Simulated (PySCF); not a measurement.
**C5H5NO (SMILES [H]/N=C\C1=CCC1=O): density, localisation and related maps**

```xyz
12

N     2.5440   -0.2517    0.8363
C     1.6359   -0.7771    0.1400
C     0.2887   -0.2736   -0.0628
C    -0.7942   -0.6877   -0.7591
C    -1.6789    0.4643   -0.3583
C    -0.4350    0.9336    0.4286
O    -0.1873    1.8746    1.1204
H     2.2758    0.6189    1.2956
H     1.8770   -1.7083   -0.3695
H    -0.9876   -1.5358   -1.3904
H    -1.9937    1.1294   -1.1617
H    -2.5435    0.2127    0.2549
```

Geometry: GFN2-xTB.

Computed with PBE0/pcSseg-1, SCF density, gas phase, non-relativistic in PySCF 2.14.0.

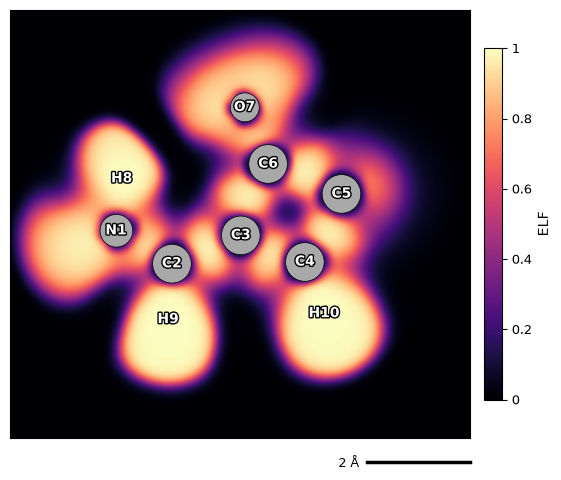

Figure 1. ELF on the plane of atoms C2, C3 and C4. Grey discs cover the atomic cores.

**What does the map show?**

The plane passes through N, C, O and H nuclei.
C–O (1.19 Å): the ELF peaks at about 0.85 between the atoms (a multiple bond).
C–N (1.26 Å): the ELF peaks at about 0.90 between the atoms (a short, multiple covalent bond).
C–C (1.35 Å): the ELF peaks at about 0.90 between the atoms; localised, covalent bonding.
N–H (1.02 Å): the ELF climbs to about 1 towards the hydrogen, as it does in any bond to H (an ordinary covalent bond to hydrogen).
C–C (1.45 Å): the ELF peaks at about 0.95 between the atoms; a covalent bond.
The ELF also peaks beside N1 and O7, away from the bonds: lone-pair regions.

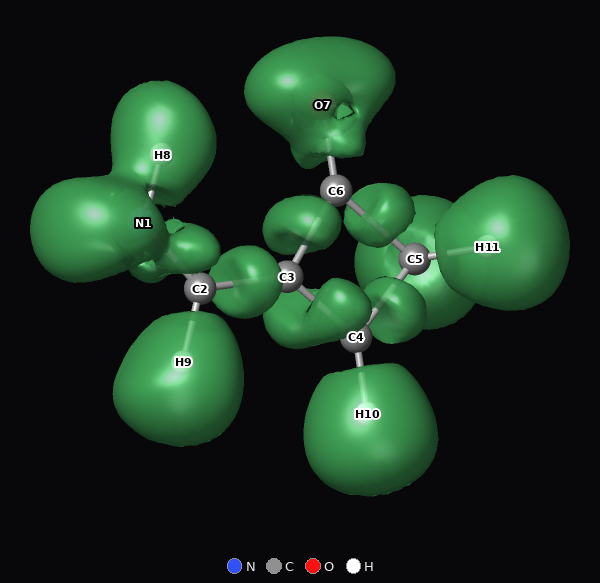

Figure 2. Isosurface of the electron localisation function at 0.75 (green), seen at a tilt. Only the valence region is drawn (cores and ρ < 0.01 e/Å³ removed).

**Describe the localisation domains.**

At this value the surface marks out five regions between bonded C–C atoms (shared pairs), four regions around hydrogen nuclei, one region on O in which the atom's valence shell and bonds are merged and one joined region spread over several atoms (H, N), in which their bonds and any lone pairs are merged.

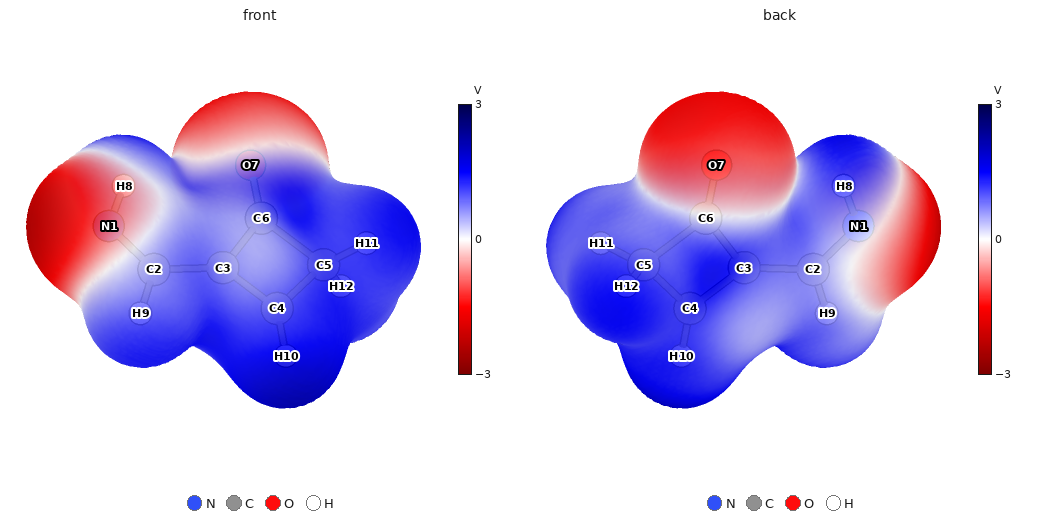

Figure 3. The molecular electrostatic potential painted on the density surface at 0.004 e/bohr³, seen from the front and from behind; red is negative and blue positive.

**Which sites attract a positive test charge, and which a negative one?**

A positive charge is drawn to the negative regions and a negative charge to the positive ones. The most negative region (about −2.3 V) lies over N1, the most positive (about +2.1 V) over H10. N1 is a likely acceptor of a hydrogen bond.

**How polar is the molecule by this calculation?**

Its dipole moment is 4.27 D.

Time and hardware: the PBE0/pcSseg-1 NMR shielding run behind this (12 atoms in its input) needed 48 s of wall time on one thread (processor not recorded).
